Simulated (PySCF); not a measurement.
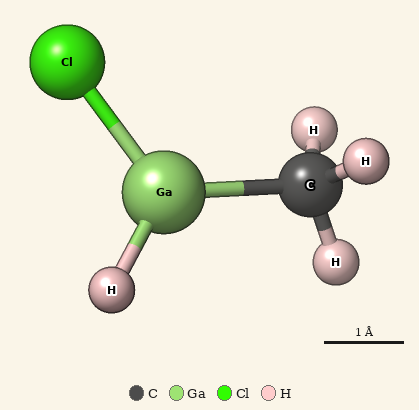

*The input geometry (ball-and-stick view, seen at a tilt). Sticks mark near contacts.*

# CH$_{4}$ClGa: geometry relaxation

The run: geometry relaxation of CH$_{4}$ClGa, SMILES [CH3][GaH][Cl]. Method and program: PBE0-D3(BJ)/def2-SVP geometry optimisation, gas phase (PySCF 2.14.0).

Input file
```
{"job": {"xc": "PBE0", "basis": "def2-SVP", "d3": "d3bj", "grid": 1, "shake": 0.01, "kind": "geom"}, "charge": 0, "multiplicity": 1}
C     -0.941330    -0.203800    -0.137400
Ga     0.973610     0.347550     0.127830
Cl     2.433410    -1.117190     0.292490
H     -1.484160     0.544160    -0.747460
H     -1.471780    -0.282870     0.811270
H     -0.990090    -1.150200    -0.636800
H      1.514280     1.833260     0.240150
```

The first line tells a small driver script what to run in PySCF; the rest is the geometry in Å.

Hardware: 1 CPU thread, shared host.

Command:
```bash
OMP_NUM_THREADS=1 python <driver script> task.json out
```

What the program printed
```
step   0  E = -2424.74315749  max force = 0.034340
step   1  E = -2424.74651835  max force = 0.012877
step   2  E = -2424.74741416  max force = 0.005270
step   3  E = -2424.74757753  max force = 0.002403
step   4  E = -2424.74759300  max force = 0.000513
step   5  E = -2424.74760162  max force = 0.000284
optimisation converged
```

Trajectory as extended XYZ (Å, eV, eV/Å), 6 frames, from step=0 to step=5
```
7
Properties=species:S:1:pos:R:3:forces:R:3 step=0 energy=-65980.62206
C    -0.9413   -0.2038   -0.1374    0.6876   1.2144  -0.0367
Ga    0.9736    0.3476    0.1278   -1.7658   1.2895  -0.1218
Cl    2.4334   -1.1172    0.2925    1.0673  -1.1572   0.0636
H    -1.4842    0.5442   -0.7475    0.1965  -0.0905   0.1187
H    -1.4718   -0.2829    0.8113   -0.0691  -0.0427   0.4314
H    -0.9901   -1.1502   -0.6368   -0.0299  -0.9628  -0.4351
H     1.5143    1.8333    0.2402   -0.0865  -0.2507  -0.0200
7
Properties=species:S:1:pos:R:3:forces:R:3 step=1 energy=-65980.71351
C    -0.8904   -0.2687    0.0626   -0.2345  -0.1884  -0.3331
Ga    0.8667    0.5366   -0.1298    0.3639  -0.6622   0.2718
Cl    2.4481   -0.9942   -0.0520   -0.2638   0.4033  -0.0973
H    -1.6634    0.3479   -0.4057   -0.1697   0.1613  -0.0974
H    -1.1730   -0.3845    1.1168    0.1230  -0.0295   0.1799
H    -0.9172   -1.2662   -0.4132    0.1063   0.1457   0.1477
H     1.3659    1.9965   -0.2301    0.0747   0.1697  -0.0716
7
Properties=species:S:1:pos:R:3:forces:R:3 step=2 energy=-65980.73789
C    -0.9190   -0.2677    0.0635   -0.0936  -0.0527  -0.0985
Ga    0.8759    0.4778   -0.0967    0.2362  -0.0883  -0.0056
Cl    2.5442   -0.9325   -0.1009   -0.2710   0.0949   0.0120
H    -1.6762    0.3713   -0.4189    0.0920   0.0103   0.0250
H    -1.1945   -0.3693    1.1254    0.0492  -0.0029   0.0218
H    -0.9529   -1.2677   -0.3934    0.0032  -0.0060   0.0373
H     1.3590    1.9555   -0.2302   -0.0161   0.0447   0.0080
7
Properties=species:S:1:pos:R:3:forces:R:3 step=3 energy=-65980.74233
C    -0.9130   -0.2661    0.0597   -0.0775   0.0601  -0.0183
Ga    0.8763    0.4937   -0.0941    0.1236  -0.0265  -0.0450
Cl    2.4842   -0.9675   -0.1003   -0.0892   0.0587   0.0136
H    -1.6714    0.3718   -0.4216    0.0468  -0.0309   0.0432
H    -1.1767   -0.3687    1.1255    0.0127   0.0101  -0.0163
H    -0.9366   -1.2679   -0.3912    0.0120  -0.0208  -0.0032
H     1.3739    1.9720   -0.2293   -0.0285  -0.0507   0.0260
7
Properties=species:S:1:pos:R:3:forces:R:3 step=4 energy=-65980.74275
C    -0.9132   -0.2616    0.0562   -0.0039   0.0192  -0.0043
Ga    0.8788    0.4921   -0.1011    0.0258  -0.0264  -0.0070
Cl    2.4684   -0.9793   -0.0939   -0.0080   0.0080  -0.0004
H    -1.6709    0.3779   -0.4186   -0.0101  -0.0029   0.0062
H    -1.1682   -0.3631    1.1238    0.0028   0.0050  -0.0004
H    -0.9379   -1.2646   -0.3930   -0.0035  -0.0038  -0.0025
H     1.3796    1.9660   -0.2248   -0.0031   0.0008   0.0086
7
Properties=species:S:1:pos:R:3:forces:R:3 step=5 energy=-65980.74299
C    -0.9145   -0.2583    0.0549    0.0146   0.0023  -0.0048
Ga    0.8814    0.4869   -0.1040   -0.0062  -0.0020   0.0029
Cl    2.4676   -0.9853   -0.0940    0.0067  -0.0103  -0.0041
H    -1.6720    0.3836   -0.4166   -0.0084   0.0026  -0.0004
H    -1.1655   -0.3584    1.1235    0.0003   0.0022   0.0034
H    -0.9443   -1.2617   -0.3934   -0.0080   0.0021  -0.0003
H     1.3839    1.9607   -0.2217    0.0010   0.0031   0.0033
```

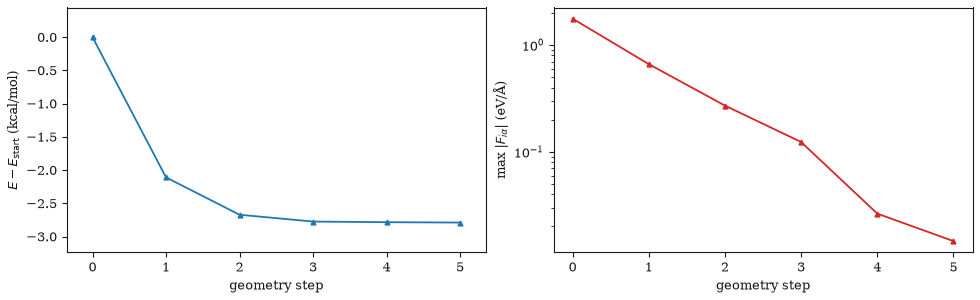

*Progress of the relaxation, step by step (steps are counted from 0).*

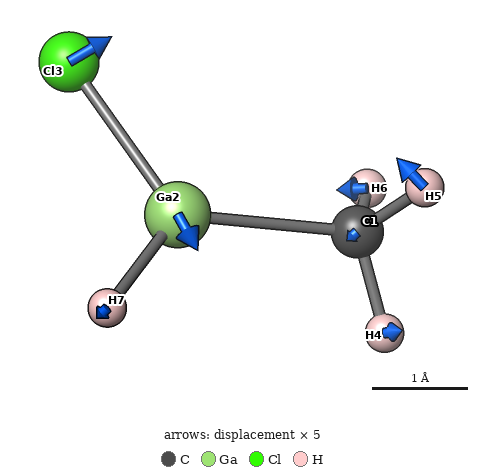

*The starting structure with the displacements as blue arrows, magnified 5 times (ball-and-stick view, seen at a tilt). The two geometries are laid on each other by the best rigid fit.*

The atom that moves furthest after the best rigid fit is Cl3 (0.11 Å). By element the largest moves are Cl 0.11 Å, Ga 0.09 Å, H 0.09 Å, C 0.03 Å. Distances before and after: Ga2–Cl3 2.075 → 2.164 Å, C1–Ga2 2.010 → 1.951 Å, C1–H6 1.071 → 1.099 Å, Ga2–H7 1.585 → 1.561 Å. Among the angles that change: C1–Ga2–H7 126.3° → 131.5°, C1–Ga2–Cl3 119.2° → 114.5°, Ga2–C1–H5 111.6° → 108.9°. Over 5 geometry steps the energy falls by 2.79 kcal/mol. The largest force component goes from 1.8 to 0.015 eV/Å. (Atoms are counted from 1 in the order of the input.)

Summary

| quantity | value |
| --- | --- |
| outcome | converged |
| total energy | −2424.747602 hartree |
| dipole moment | 2.46 D |
| point group | C1 |
| wall time | 13 s |
| peak memory | 0.36 GiB |

Hardware: one thread of Arm Neoverse V2. The machine was shared with other jobs.
